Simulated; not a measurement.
# BiB2: a trial structure relaxed

Aim: relax a trial structure of BiB2 and see where it ends.

Computed with an electronic-structure code (DFT PBE+D3(BJ), scalar-relativistic, plane waves, PAW, unless a step's input says otherwise).

**1. The starting structure**

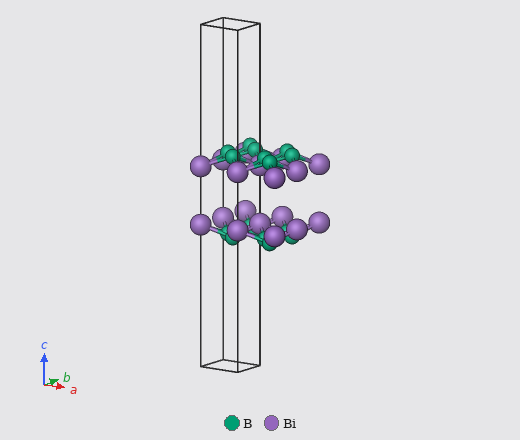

Start, viewed slightly off an axis; boron teal, bismuth purple. 2×2×1 cells are drawn. Atoms on the faces are drawn again on the opposite ones.

As a file:

```cif
data_structure
_symmetry_space_group_name_H-M 'P 1'
_symmetry_Int_Tables_number 1
_cell_length_a 3.2990
_cell_length_b 3.2990
_cell_length_c 19.0000
_cell_angle_alpha 90.000
_cell_angle_beta 90.000
_cell_angle_gamma 120.000
_cell_volume 179.08
loop_
_atom_site_label
_atom_site_type_symbol
_atom_site_fract_x
_atom_site_fract_y
_atom_site_fract_z
_atom_site_occupancy
B1 B 0.33333 0.66667 0.38187 1
B2 B 0.66667 0.33333 0.38187 1
B3 B 0.33333 0.66667 0.61813 1
B4 B 0.66667 0.33333 0.61813 1
Bi1 Bi 0.00000 0.00000 0.41474 1
Bi2 Bi 0.00000 0.00000 0.58526 1
```

A structure generator made this guess: sheets of the MB2-top type as a bilayer. Lengths come from tabulated atomic sizes and are only a guess.

It is a sheet, periodic along a and b, with vacuum along c; volumes and pressures of the box carry no meaning, and space groups named for it are those of the box.

**2. The guess as it stands, on a coarse mesh**

Input file input.yaml:

```yaml
crystal:
  lattice:
    - [3.29899142, 0.0, 0.0]
    - [-1.64949571, 2.85701038, 0.0]
    - [0.0, 0.0, 19.0]
  atoms:
    - { symbol: B, position: [0.33333333, 0.66666667, 0.38187291] }
    - { symbol: B, position: [0.66666667, 0.33333333, 0.38187291] }
    - { symbol: B, position: [0.33333333, 0.66666667, 0.61812709] }
    - { symbol: B, position: [0.66666667, 0.33333333, 0.61812709] }
    - { symbol: Bi, position: [0.0, 0.0, 0.41473684] }
    - { symbol: Bi, position: [0.0, 0.0, 0.58526316] }
  periodic: [true, true, false]
basis:
  ecutwfc: 420
kpoints:
  mp_grid: { grid: [6, 6, 1] }
hamiltonian:
  xc: pbe
  dispersion: d3bj
scf:
  occupations: { method: gaussian, width: 0.1 }
  lower_state_search: "off"
output:
  forces: true
  stress: true
  eigenvalues: true
```

The run is started by

```console
> dft run input.yaml --threads 1 --pin off --max-ram 2048MiB --backend cpu --events-out ev --progress --plain --runs-dir out
```

Standard output, shortened:

```text
Warning: crystal.periodic: the lattice vector that does not repeat stood 0.000° off the slab's normal, 19.000 Å along it as the deck builds it. The run solves the slab on a vector along the normal, 32.778 Å long, with every atom where it was (on the deck's vector they left 14.51 Å outside [...]
Warning: RAYON_NUM_THREADS=1 ignored (pool sized by the plan → 1); use --threads N
[...]
Pseudopotentials: kind: paw
Pseudopotential: B, paw, valence charge 3, recommended cutoff 420 eV (normal), B.paw
Pseudopotential: Bi, paw, valence charge 15, recommended cutoff 420 eV (normal), Bi.paw
Functional definition: PBE
[...]
Crystal: 6 atoms, lattice volume = 308.938 Å³
Basis set: ecut = 420 eV, 6133 PW (Γ), exchange–correlation on 48×48×450 points (8 copies of the dense FFT grid, shifted against one another)
[...]
SCF iter   8: F=-25391.106434 eV  HF=-25391.106434 eV  |F-HF|=3.87e-8  |Δ(HF+E_count)|=   9.91e-7  Δρ=2.49e-6  dr2=1.61e-8  ethr=2.38e-10  ⟨swp⟩=24.6  Hψ=1853  notcnv=0
[...]
SCF converged after 8 iterations
Free energy (F): -25391.106434 eV
[...]
E sigma→0 (E₀):  -25391.097212 eV
Entropy (-TS):   -0.018444 eV (-3.074 meV/atom)
Fermi energy:    -4.313609 eV
[...]
--- Forces (eV/Å), atoms counted from 1 ---
  atom   1  B      0.00000000     0.00000000    -7.09014702
  atom   2  B      0.00000000     0.00000000    -7.09014702
  atom   3  B      0.00000000     0.00000000     7.09014702
  atom   4  B      0.00000000     0.00000000     7.09014702
  atom   5  Bi    -0.00000000     0.00000000    13.64133646
  atom   6  Bi    -0.00000000     0.00000000   -13.64133646
[...]
--- 2D stress c σ (N/m, compression-positive) ---
      118.102112       0.000000       0.000000
        0.000000     118.102112       0.000000
        0.000000       0.000000       0.000000
  P = ½ c Tr σ = 118.1021 N/m
--- Band table (eV; the first three rows and the last of 7) ---
[...]
```

It took 2.4 s on 1 thread of AMD EPYC 9R45 (Zen 5), shared host; peak memory 0.55 GiB.

From the probe: largest force 13.64 eV/Å, gap on this mesh none (metal). A cheap, loose relaxation comes first.

**3. A loose first relaxation**

Changes to input.yaml since step 2:

```diff
@@ -27 +27,6 @@
   eigenvalues: true
+relax:
+  adjacent_minimum: "off"
+  f_tol: 0.04
+  max_steps: 70
+  cell: { stress_2d_tol: 0.16 }
```

The run is started by

```console
> dft run input.yaml --threads 1 --pin off --max-ram 2048MiB --backend cpu --events-out ev --progress --plain --runs-dir out
```

Standard output:

```text
Warning: crystal.periodic: the lattice vector that does not repeat stood 0.000° off the slab's normal, 19.000 Å along it as the deck builds it. The run solves the slab on a vector along the normal, 32.778 Å long, with every atom where it was (on the deck's vector they left 14.51 Å outside them, and the widest stretch free of ions among them is 3.24 Å). A fractional position that the run reports is one of the run's cell, which starts as this one, and not of the deck's: it goes into a deck with that cell's vectors. The slab on that cell runs as it stands in a deck that lists each atom with its symbol and moment, types crystal.periodic and leaves out crystal.checkpoint, crystal.saddle_side, crystal.structure_sha256, crystal.space_group, crystal.setting, crystal.reduce_to_primitive, crystal.supercell, crystal.defects and each atom's wyckoff. Where those keys changed the vectors of the plane, lay the indices of each lattice_plane and lattice_line anew on these rows. Along the normal they count this vector already. An outside_sphere can name other atoms there (type this run's as sites). In the order of the run's atom list the slab is: crystal.lattice: [[3.29899142, 0.0, 0.0], [-1.64949571, 2.85701038, 0.0], [0.0, -0.0, 32.77765884]]; position: [0.33333333, 0.66666667, 0.22135764257652518]; position: [0.6666666700000001, 0.33333333, 0.22135764257652518]; position: [0.33333333, 0.66666667, 0.3583054777441207]; position: [0.6666666700000001, 0.33333333, 0.3583054777441207]; position: [0.0, 0.0, 0.24040765078632445]; position: [0.0, 0.0, 0.33925546953432145];
Warning: RAYON_NUM_THREADS=1 ignored (pool sized by the plan → 1); use --threads N
crystal.periodic: the lattice vector that does not repeat stood 0.000° off the slab's normal, 19.000 Å along it as the deck builds it. The run solves the slab on a vector along the normal, 32.778 Å long, with every atom where it was (on the deck's vector they left 14.51 Å outside them, and the widest stretch free of ions among them is 3.24 Å). A fractional position that the run reports is one of the run's cell, which starts as this one, and not of the deck's: it goes into a deck with that cell's vectors. The slab on that cell runs as it stands in a deck that lists each atom with its symbol and moment, types crystal.periodic and leaves out crystal.checkpoint, crystal.saddle_side, crystal.structure_sha256, crystal.space_group, crystal.setting, crystal.reduce_to_primitive, crystal.supercell, crystal.defects and each atom's wyckoff. Where those keys changed the vectors of the plane, lay the indices of each lattice_plane and lattice_line anew on these rows. Along the normal they count this vector already. An outside_sphere can name other atoms there (type this run's as sites). In the order of the run's atom list the slab is: crystal.lattice: [[3.29899142, 0.0, 0.0], [-1.64949571, 2.85701038, 0.0], [0.0, -0.0, 32.77765884]]; position: [0.33333333, 0.66666667, 0.22135764257652518]; position: [0.6666666700000001, 0.33333333, 0.22135764257652518]; position: [0.33333333, 0.66666667, 0.3583054777441207]; position: [0.6666666700000001, 0.33333333, 0.3583054777441207]; position: [0.0, 0.0, 0.24040765078632445]; position: [0.0, 0.0, 0.33925546953432145];
Engine: dft, x86_64-unknown-linux-gnu
Pseudopotentials: kind: paw
Pseudopotential: B, paw, valence charge 3, recommended cutoff 420 eV (normal), B.paw
Pseudopotential: Bi, paw, valence charge 15, recommended cutoff 420 eV (normal), Bi.paw
Functional definition: PBE
  parameter kappa = 0.804
  parameter beta = 0.06672455060314922
  exchange = pbe_x(kappa = kappa, mu = beta*pi^2/3)
  correlation = pbe_c(beta = beta)
Crystal: 6 atoms, lattice volume = 308.938 Å³
Basis set: ecut = 420 eV, 6133 PW (Γ), exchange–correlation on 48×48×450 points (8 copies of the dense FFT grid, shifted against one another)
Bands: 27, of which v1, the nominal top of the filled ones, is band 21 counted from 1 (20 counted from 0)
Symmetry: 24 space group operations
Space group: P6/mmm (ITA 191), of the structure as read, at distance tolerance 6.8e-5 Å
k-points: 7 of 36
Non-local potential: B, projectors of the file, l = 0: 2, l = 1: 2, l = 2: 1
Non-local potential: Bi, projectors of the file, l = 0: 2, l = 1: 2, l = 2: 2, l = 3: 2
PAW form: soft (Blöchl's): semilocal exchange-correlation on the pseudo side does not see the compensation charge
PAW one-centre angular grid: B, 110 points (default); XC on 64 Gauss nodes
PAW one-centre angular grid: Bi, 590 points (default); XC on 64 Gauss nodes
Initial density: superposition of atomic densities (neutral atoms: chi_scale 0, normalization atom), corrected by the library's trained network
Initial wavefunctions: pseudopotential atomic-orbital guess
Functional: x = pbe(κ = 0.804, μ = 0.2195149727645171), c = pbe(β = 0.06672455060314922)
SCF iter   1: F=—  HF=-25391.356207 eV  |F-HF|=—  |Δ(HF+E_count)|=         —  Δρ=7.88e-3  dr2=1.56e0  ethr=1.77e-3  ⟨swp⟩=15.6  Hψ=1897  notcnv=0
preconditioner: auto → LDOS  [metal: Δε(μ)=0.040 eV  Ē_g=18.994 eV  σ=0.100 eV  W_gap=0.21  n_scr=20 (ndim 8)  ℏωp=13.7 eV  f_vac=0.739  D(μ)=3.56/eV (n_scr^D=14)  β→1.0]
SCF iter   2: F=—  HF=-25391.229491 eV  |F-HF|=—  |Δ(HF+E_count)|=   1.27e-1  Δρ=9.99e-3  dr2=7.76e-1  ethr=1.77e-3  ⟨swp⟩=5.1  Hψ=585  notcnv=0  defer=8
SCF iter   3: F=—  HF=-25391.108097 eV  |F-HF|=—  |Δ(HF+E_count)|=   1.21e-1  Δρ=2.93e-3  dr2=2.34e-2  ethr=1.77e-3  ⟨swp⟩=4.1  Hψ=477  notcnv=0  defer=8
SCF iter   4: F=—  HF=-25391.106840 eV  |F-HF|=—  |Δ(HF+E_count)|=   1.26e-3  Δρ=8.90e-4  dr2=2.91e-3  ethr=5.57e-5  ⟨swp⟩=3.7  Hψ=497  notcnv=0  defer=8
SCF iter   5: F=—  HF=-25391.106472 eV  |F-HF|=—  |Δ(HF+E_count)|=   3.68e-4  Δρ=2.44e-4  dr2=1.75e-4  ethr=6.92e-6  ⟨swp⟩=3.1  Hψ=455  notcnv=0  defer=8
SCF iter   6: F=—  HF=-25391.106518 eV  |F-HF|=—  |Δ(HF+E_count)|=   4.66e-5  Δρ=6.56e-5  dr2=1.47e-5  ethr=4.17e-7  ⟨swp⟩=3.7  Hψ=541  notcnv=0  defer=8
SCF iter   7: F=—  HF=-25391.106433 eV  |F-HF|=—  |Δ(HF+E_count)|=   8.49e-5  Δρ=1.30e-5  dr2=8.32e-7  ethr=3.51e-8  ⟨swp⟩=3.4  Hψ=470  notcnv=0  defer=8
iter 8 did not close the SCF: its close was put off until two iterations running show no level that it waits for move by more than its bar (scf_convergence_deferred on its scf_iter line)
SCF iter   8: F=-25391.106434 eV  HF=-25391.106434 eV  |F-HF|=3.81e-8  |Δ(HF+E_count)|=   9.69e-7  Δρ=2.58e-6  dr2=1.80e-8  ethr=2.38e-10  ⟨swp⟩=24.6  Hψ=1842  notcnv=0
iter 9 did not close the SCF: its close was put off until two iterations running show no level that it waits for move by more than its bar (scf_convergence_deferred on its scf_iter line)
SCF iter   9: F=-25391.106434 eV  HF=-25391.106434 eV  |F-HF|=1.34e-8  |Δ(HF+E_count)|=   3.22e-8  Δρ=6.14e-7  dr2=8.29e-10  ethr=4.28e-11  ⟨swp⟩=6.3  Hψ=1006  notcnv=0
SCF iter  10: F=-25391.106434 eV  HF=-25391.106434 eV  |F-HF|=4.15e-9  |Δ(HF+E_count)|=   9.39e-9  Δρ=1.47e-7  dr2=3.64e-11  ethr=1.97e-12  ⟨swp⟩=4.1  Hψ=885  notcnv=0
SCF 1 converged in 10 iterations: F = -25391.106434 eV  dr2 = 3.64e-11
relax step   1: F+E_penalty+E_count = -25391.10643427 eV  Δ(F+E_penalty+E_count) = +0.000e0 eV  max|allowed force component| = 1.364e1 eV/Å  Δτ_max = 0.0000 Å  P = +118.102 N/m  Ω = 308.938 Å³  fix = [c, alpha, beta]  reactions: c +0.000 N/m  (10 SCF iters, dr2 threshold 1.00e-7 eV, accepted)
Crystal: 6 atoms, lattice volume = 328.741 Å³
Basis set: ecut = 420 eV, 6457 PW (Γ), exchange–correlation on 48×48×450 points (8 copies of the dense FFT grid, shifted against one another)
Initial density: handed on by an earlier stage of this run
Initial wavefunctions: those handed on with the density
iter 1 solved again at ethr=2.40e-3 eV; its pass at ethr=3.10e-3 eV (dr2=1.01e0 eV) is discarded
SCF iter   1: F=—  HF=-25401.493110 eV  |F-HF|=—  |Δ(HF+E_count)|=         —  Δρ=1.30e-2  dr2=1.00e0  ethr=2.40e-3  ⟨swp⟩=1.4  Hψ=1804  notcnv=0
preconditioner: auto → LDOS  [insulator: Δε(μ)=0.424 eV  Ē_g=18.018 eV  σ=0.100 eV  W_gap=0.83  n_scr=20 (ndim 8)  ℏωp=13.3 eV  f_vac=0.738  D(μ)=1.18/eV (n_scr^D=8)  ε∞_Penn≈1.5  β→1.0]
SCF iter   2: F=—  HF=-25401.496448 eV  |F-HF|=—  |Δ(HF+E_count)|=   3.34e-3  Δρ=9.91e-3  dr2=1.75e0  ethr=2.39e-3  ⟨swp⟩=6.0  Hψ=681  notcnv=0  defer=1
SCF iter   3: F=—  HF=-25401.191150 eV  |F-HF|=—  |Δ(HF+E_count)|=   3.05e-1  Δρ=1.99e-3  dr2=1.36e-2  ethr=2.39e-3  ⟨swp⟩=4.3  Hψ=465  notcnv=0  defer=8
SCF iter   4: F=—  HF=-25401.187966 eV  |F-HF|=—  |Δ(HF+E_count)|=   3.18e-3  Δρ=5.90e-4  dr2=2.20e-3  ethr=3.24e-5  ⟨swp⟩=3.9  Hψ=567  notcnv=0  defer=8
SCF iter   5: F=—  HF=-25401.187428 eV  |F-HF|=—  |Δ(HF+E_count)|=   5.39e-4  Δρ=1.48e-4  dr2=8.54e-5  ethr=5.24e-6  ⟨swp⟩=3.0  Hψ=379  notcnv=0  defer=8
SCF iter   6: F=—  HF=-25401.187296 eV  |F-HF|=—  |Δ(HF+E_count)|=   1.31e-4  Δρ=2.67e-5  dr2=2.73e-6  ethr=2.03e-7  ⟨swp⟩=4.0  Hψ=531  notcnv=0  defer=8
iter 7 did not close the SCF: its close was put off until two iterations running show no level that it waits for move by more than its bar (scf_convergence_deferred on its scf_iter line)
SCF iter   7: F=-25401.187301 eV  HF=-25401.187300 eV  |F-HF|=4.14e-7  |Δ(HF+E_count)|=   3.75e-6  Δρ=5.11e-6  dr2=4.42e-8  ethr=1.43e-9  ⟨swp⟩=22.6  Hψ=1730  notcnv=0
iter 8 did not close the SCF: its close was put off until two iterations running show no level that it waits for move by more than its bar (scf_convergence_deferred on its scf_iter line)
SCF iter   8: F=-25401.187301 eV  HF=-25401.187301 eV  |F-HF|=3.38e-8  |Δ(HF+E_count)|=   3.97e-7  Δρ=1.15e-6  dr2=3.26e-9  ethr=1.05e-10  ⟨swp⟩=5.4  Hψ=865  notcnv=0
SCF iter   9: F=-25401.187301 eV  HF=-25401.187301 eV  |F-HF|=1.59e-9  |Δ(HF+E_count)|=   3.32e-8  Δρ=2.36e-7  dr2=1.72e-10  ethr=7.77e-12  ⟨swp⟩=4.0  Hψ=810  notcnv=0
SCF 2 converged in 9 iterations: F = -25401.187301 eV  dr2 = 1.72e-10
relax step   2: F+E_penalty+E_count = -25401.18730056 eV  Δ(F+E_penalty+E_count) = -1.008e1 eV  max|allowed force component| = 7.084e0 eV/Å  Δτ_max = 0.1970 Å  P = +50.762 N/m  Ω = 328.741 Å³  energy of the carried Pulay correction = -5.737e-3 eV  fix = [c, alpha, beta]  reactions: c +0.000 N/m  (9 SCF iters, dr2 threshold 6.00e-7 eV, accepted)
Crystal: 6 atoms, lattice volume = 335.736 Å³
Basis set: ecut = 420 eV, 6529 PW (Γ), exchange–correlation on 48×48×450 points (8 copies of the dense FFT grid, shifted against one another)
iter 1 solved again at ethr=1.96e-3 eV; its pass at ethr=3.10e-3 eV (dr2=8.25e-1 eV) is discarded
SCF iter   1: F=—  HF=-25405.966851 eV  |F-HF|=—  |Δ(HF+E_count)|=         —  Δρ=1.16e-2  dr2=8.22e-1  ethr=1.96e-3  ⟨swp⟩=1.6  Hψ=1631  notcnv=0
preconditioner: auto → LDOS  [insulator: Δε(μ)=0.136 eV  Ē_g=17.409 eV  σ=0.100 eV  W_gap=0.58  n_scr=20 (ndim 8)  ℏωp=13.1 eV  f_vac=0.725  D(μ)=2.04/eV (n_scr^D=10)  ε∞_Penn≈1.6  β→1.0]
SCF iter   2: F=—  HF=-25405.850890 eV  |F-HF|=—  |Δ(HF+E_count)|=   1.16e-1  Δρ=8.06e-3  dr2=5.42e-1  ethr=1.96e-3  ⟨swp⟩=4.3  Hψ=448  notcnv=0
SCF iter   3: F=—  HF=-25405.737495 eV  |F-HF|=—  |Δ(HF+E_count)|=   1.13e-1  Δρ=8.93e-4  dr2=1.78e-3  ethr=1.29e-3  ⟨swp⟩=3.3  Hψ=379  notcnv=0  defer=8
SCF iter   4: F=—  HF=-25405.739288 eV  |F-HF|=—  |Δ(HF+E_count)|=   1.79e-3  Δρ=4.66e-4  dr2=1.30e-3  ethr=4.24e-6  ⟨swp⟩=4.6  Hψ=534  notcnv=0  defer=8
SCF iter   5: F=—  HF=-25405.739061 eV  |F-HF|=—  |Δ(HF+E_count)|=   2.26e-4  Δρ=1.17e-4  dr2=6.64e-5  ethr=3.11e-6  ⟨swp⟩=2.9  Hψ=358  notcnv=0  defer=8
SCF iter   6: F=—  HF=-25405.738966 eV  |F-HF|=—  |Δ(HF+E_count)|=   9.55e-5  Δρ=2.61e-5  dr2=1.66e-6  ethr=1.58e-7  ⟨swp⟩=4.0  Hψ=489  notcnv=0  defer=8
SCF iter   7: F=-25405.738970 eV  HF=-25405.738969 eV  |F-HF|=4.57e-7  |Δ(HF+E_count)|=   3.44e-6  Δρ=7.68e-6  dr2=1.79e-7  ethr=1.43e-9  ⟨swp⟩=20.9  Hψ=1700  notcnv=0
the search or the solves at the SCF's close seem to have found levels that the self-consistency loop had missed (the run counts 1). By its estimate they hold under 1e-12 electrons; where the run keeps them, the occupations were computed again with them
SCF 3 converged in 7 iterations: F = -25405.738970 eV  dr2 = 1.79e-7
relax step   3: F+E_penalty+E_count = -25405.73896956 eV  Δ(F+E_penalty+E_count) = -4.552e0 eV  max|allowed force component| = 3.126e0 eV/Å  Δτ_max = 0.1947 Å  P = +16.938 N/m  Ω = 335.736 Å³  energy of the carried Pulay correction = -7.679e-3 eV  fix = [c, alpha, beta]  reactions: c +0.000 N/m  (7 SCF iters, dr2 threshold 6.00e-7 eV, accepted)
[... 13 lines left out ...]
relax step   4: F+E_penalty+E_count = -25407.95154240 eV  Δ(F+E_penalty+E_count) = -2.213e0 eV  max|allowed force component| = 2.568e0 eV/Å  Δτ_max = 0.1934 Å  P = +4.018 N/m  Ω = 339.017 Å³  energy of the carried Pulay correction = -8.576e-3 eV  fix = [c, alpha, beta]  reactions: c +0.000 N/m  (8 SCF iters, dr2 threshold 6.00e-7 eV, accepted)
Crystal: 6 atoms, lattice volume = 337.820 Å³
iter 1 solved again at ethr=1.16e-3 eV; its pass at ethr=3.10e-3 eV (dr2=4.86e-1 eV) is discarded
SCF iter   1: F=—  HF=-25409.702486 eV  |F-HF|=—  |Δ(HF+E_count)|=         —  Δρ=8.47e-3  dr2=4.85e-1  ethr=1.16e-3  ⟨swp⟩=1.3  Hψ=1473  notcnv=0
preconditioner: auto → LDOS  [insulator: Δε(μ)=0.692 eV  Ē_g=16.804 eV  σ=0.100 eV  W_gap=0.91  n_scr=20 (ndim 8)  ℏωp=13.1 eV  f_vac=0.700  D(μ)=1.45/eV (n_scr^D=8)  ε∞_Penn≈1.6  β→1.0]
SCF iter   2: F=—  HF=-25409.717046 eV  |F-HF|=—  |Δ(HF+E_count)|=   1.46e-2  Δρ=6.35e-3  dr2=6.46e-1  ethr=1.15e-3  ⟨swp⟩=4.6  Hψ=458  notcnv=0
SCF iter   3: F=—  HF=-25409.593124 eV  |F-HF|=—  |Δ(HF+E_count)|=   1.24e-1  Δρ=8.65e-4  dr2=3.17e-3  ethr=1.15e-3  ⟨swp⟩=3.1  Hψ=355  notcnv=0  defer=9
SCF iter   4: F=—  HF=-25409.593430 eV  |F-HF|=—  |Δ(HF+E_count)|=   3.05e-4  Δρ=4.06e-4  dr2=1.05e-3  ethr=7.54e-6  ⟨swp⟩=3.9  Hψ=429  notcnv=0  defer=9
SCF iter   5: F=—  HF=-25409.593188 eV  |F-HF|=—  |Δ(HF+E_count)|=   2.42e-4  Δρ=1.07e-4  dr2=1.93e-5  ethr=2.50e-6  ⟨swp⟩=3.1  Hψ=425  notcnv=0  defer=9
SCF iter   6: F=—  HF=-25409.593106 eV  |F-HF|=—  |Δ(HF+E_count)|=   8.19e-5  Δρ=2.82e-5  dr2=2.11e-6  ethr=4.59e-8  ⟨swp⟩=3.9  Hψ=470  notcnv=0  defer=9
SCF iter   7: F=-25409.593108 eV  HF=-25409.593108 eV  |F-HF|=1.83e-7  |Δ(HF+E_count)|=   2.18e-6  Δρ=8.89e-6  dr2=2.70e-7  ethr=1.43e-9  ⟨swp⟩=19.1  Hψ=1519  notcnv=0
SCF 5 converged in 7 iterations: F = -25409.593108 eV  dr2 = 2.70e-7
relax step   5: F+E_penalty+E_count = -25409.59310830 eV  Δ(F+E_penalty+E_count) = -1.642e0 eV  max|allowed force component| = 1.640e0 eV/Å  Δτ_max = 0.1952 Å  P = -5.697 N/m  Ω = 337.820 Å³  energy of the carried Pulay correction = -8.250e-3 eV  fix = [c, alpha, beta]  reactions: c -0.000 N/m  (7 SCF iters, dr2 threshold 6.00e-7 eV, accepted)
Step failed. What follows is not a result of the run: it is the report of the last solve that finished, which converged after 7 SCF iterations.
Free energy (F): -25409.593108 eV
Harris-Foulkes:  -25409.593108 eV  (|F-HF|=1.83e-7)
Internal energy: -25409.586717 eV  (E = F + TS)
E sigma→0 (E₀):  -25409.589912 eV
Entropy (-TS):   -0.006392 eV (-1.065 meV/atom)
Fermi energy:    -5.467027 eV
--- Per-component energies (eV) ---
  E_band       = -830.934031
  E_kinetic    = 785.640573
  E_local      = -93764.348484  (includes V_loc(G=0)·N_el)
  E_nonlocal   = 1172.208625
  E_hartree    = 45997.223677
  E_xc         = -429.408548
  E_vxc        = -438.805579  (∫ρ·V_xc dr)
  E_paw        = -21638.856405  (= ΣΔE_a)
  E_vpaw       = -580.074812  (= ΣTr[D̂ρ^β])
  E_aug_tail   = -0.001240  (compensation charges beyond the density's cutoff)
  E_ewald      = 42469.423817
  E_disp       = -1.468731  (pairwise vdW)
  E_smearing   = -0.006392  (= −TS)
  E_closure    = -0.000000  (closes the sum)
  Σ components = -25409.593108   (vs F -25409.593108, Δ=0.00e0)
--- Forces (eV/Å), atoms counted from 1 ---
  atom   1  B     -0.00000000    -0.00000000    -1.64035569
  atom   2  B      0.00000000     0.00000000    -1.64035569
  atom   3  B      0.00000000    -0.00000000     1.64035569
  atom   4  B      0.00000000     0.00000000     1.64035569
  atom   5  Bi     0.00000000     0.00000000    -0.62978739
  atom   6  Bi     0.00000000     0.00000000     0.62978739
  max |Σ_I F_I| component: 2.22e-16 eV/Å
--- 2D stress c σ (N/m, compression-positive) ---
       -5.840079       0.000000       0.000000
       -0.000000      -5.840079       0.000000
        0.000000       0.000000       0.000000
  P = ½ c Tr σ = -5.8401 N/m
--- Band table (eV; the first three rows and the last of 7) ---
  k-point 0: bands = ["-29.3762", "-29.0097", "-29.0097", "-28.9503", "-28.9503", "-28.9193", "-28.9193", "-28.7774", "-28.7774", "-28.7467", "-21.1615", "-20.1312", "-15.2481", "-12.6300", "-8.7908", "-6.4134", "-6.4134", "-6.4126", "-6.4126", "-6.1445", "-4.1292", "-4.1292", "-3.2186", "-3.2186", "-2.9374", "-2.8315", "-1.6939"]
  k-point 1: bands = ["-29.3574", "-29.0422", "-29.0172", "-28.9581", "-28.9292", "-28.9046", "-28.8760", "-28.8041", "-28.7829", "-28.7131", "-20.7056", "-19.6674", "-14.8774", "-12.3376", "-8.8363", "-8.5878", "-8.4180", "-7.5126", "-7.3748", "-6.1095", "-5.6296", "-4.0556", "-3.1937", "-2.7027", "-2.2564", "-1.9340", "-1.1485"]
  k-point 2: bands = ["-29.3247", "-29.1057", "-29.0321", "-28.9714", "-28.9559", "-28.8555", "-28.8119", "-28.7994", "-28.7827", "-28.6416", "-19.4076", "-18.3130", "-14.1730", "-12.7077", "-12.0476", "-10.6457", "-8.7190", "-8.5025", "-8.3558", "-7.0425", "-6.5818", "-4.2927", "-3.8415", "-3.4829", "-3.1202", "-2.3182", "-1.1151"]
  k-point 6: bands = ["-29.2910", "-29.0983", "-29.0983", "-28.8687", "-28.8687", "-28.8675", "-28.8675", "-28.8189", "-28.8189", "-28.6105", "-17.6207", "-16.0624", "-13.7758", "-13.7758", "-13.5076", "-13.5076", "-11.0462", "-8.1918", "-8.1918", "-8.0526", "-6.9416", "-6.9416", "-3.2822", "-3.2822", "-3.0276", "-0.5726", "-0.5726"]
  the weakly bound empty levels are not read free of the cell's end (walk_step)
End of that report.
Error: this geometry's ions and any external_charges that add to its thickness leave 10.12 Å inside the cut of a slab, less than keeps its energies, forces and levels apart from the length of the vector that does not repeat. The run stands on 32.8 Å: of a walk, start a new run from the last geometry that it wrote, on the cell written with it and without its state (checkpoint.read): that run sets the vector longer where half of it is under 11.4 Å longer than that thickness; else type it 36.4 Å high, and each fraction along it times the written length over the new; of a band, list its images (neb.initial_path)
```

Run time: 13 s. Hardware: 1 thread of AMD EPYC 9R45 (Zen 5), shared host; peak memory 0.56 GiB.

The program stopped on an error.

(Part 1 of 4 ends here.)
